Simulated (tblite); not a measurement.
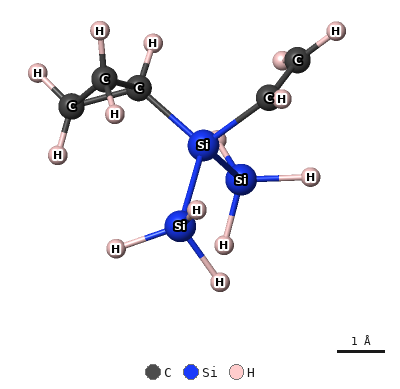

This is the input geometry for a relaxation of C5H14Si3. The picture is a ball-and-stick view, seen at a tilt.

Computed with GFN2-xTB geometry optimisation, gas phase (tblite).

```xyz
22

C    -1.9553   -1.3864    1.4081
C    -1.3427   -0.1892    1.4184
Si   -0.3694    0.1922   -0.1229
Si   -1.7138   -0.4983   -1.7897
Si    0.0385    2.3629   -0.3186
C     1.1540   -0.8523    0.0464
C     2.4720   -0.4233   -0.4982
C     2.1824   -0.1339    0.9546
H    -1.8734   -2.0175    0.5365
H    -2.5370   -1.6510    2.2965
H    -1.3822    0.4795    2.2579
H    -3.1219   -0.5910   -1.3401
H    -1.6976    0.4658   -2.8843
H    -1.2860   -1.8269   -2.2520
H     0.0760    2.9598    1.0324
H     1.2164    2.6768   -1.1098
H    -1.0796    3.0794   -1.0048
H     0.9399   -1.9192    0.3253
H     2.5276    0.3564   -1.2483
H     3.1960   -1.2684   -0.6524
H     2.5517   -0.7412    1.7734
H     1.9938    0.9450    1.1706
```

**What does the optimiser find from here?**

H9 moves most after the best rigid fit: 1.86 Å. By element the largest moves are H 1.86 Å, C 0.90 Å, Si 0.54 Å. Some distances before and after: Si3–Si5 2.217 → 2.337 Å, Si3–Si4 2.250 → 2.333 Å, Si3–C6 1.855 → 1.902 Å, C6–C8 1.549 → 1.502 Å. Among the angles between lasting bonds that change: Si3–C6–C8 109.7° → 121.3°, C1–C2–Si3 114.5° → 123.9°, H9–C1–H10 123.7° → 115.6°. Among other motions, torsion angles change about C2–Si3 by about 70°, Si3–Si4 by about 55°. Over 236 geometry steps the energy falls by 18.4 kcal/mol. The run took 4.5 s on 1 thread of Arm Neoverse N1, on a shared host.

History of the run:

```
step  E − E(0), kcal/mol
   0                0.00
   1               -4.79
   2               -7.18
   3               -8.84
   4              -10.17
   5              -11.27
   6              -11.96
   7              -12.62
   8              -13.37
   9              -14.14
  10              -14.78
  22              -16.19
  34              -16.62
  46              -17.09
  58              -17.20
  69              -17.27
  81              -17.34
  93              -17.39
 105              -17.60
 117              -17.70
 129              -17.89
 141              -18.05
 153              -18.10
 165              -18.18
 177              -18.23
 188              -18.25
 200              -18.28
 212              -18.30
 224              -18.32
 236              -18.35
```

Final geometry:

```xyz
22

C    -2.6458   -0.8246    1.5098
C    -1.3485   -0.5634    1.5094
Si   -0.3834    0.0083   -0.0212
Si   -1.3601   -0.8723   -1.9485
Si   -0.2219    2.3387    0.0593
C     1.3357   -0.7793    0.1872
C     2.4538   -0.3394   -0.7136
C     2.4925    0.0045    0.7377
H    -3.2343   -0.7495    0.6082
H    -3.1853   -1.1279    2.3947
H    -0.8091   -0.6580    2.4457
H    -2.5896   -0.1474   -2.2876
H    -0.4854   -0.7562   -3.1198
H    -1.7339   -2.2859   -1.8504
H     0.1623    2.8958    1.3610
H     0.7622    2.8487   -0.9025
H    -1.5034    2.9585   -0.2898
H     1.3419   -1.8355    0.4384
H     2.2589    0.4571   -1.4176
H     3.1439   -1.0816   -1.0876
H     3.2080   -0.5063    1.3660
H     2.3309    1.0351    1.0202
```

The end point in the same view:

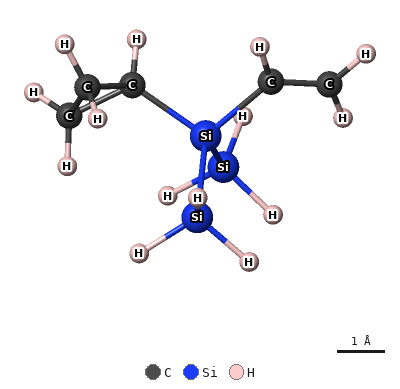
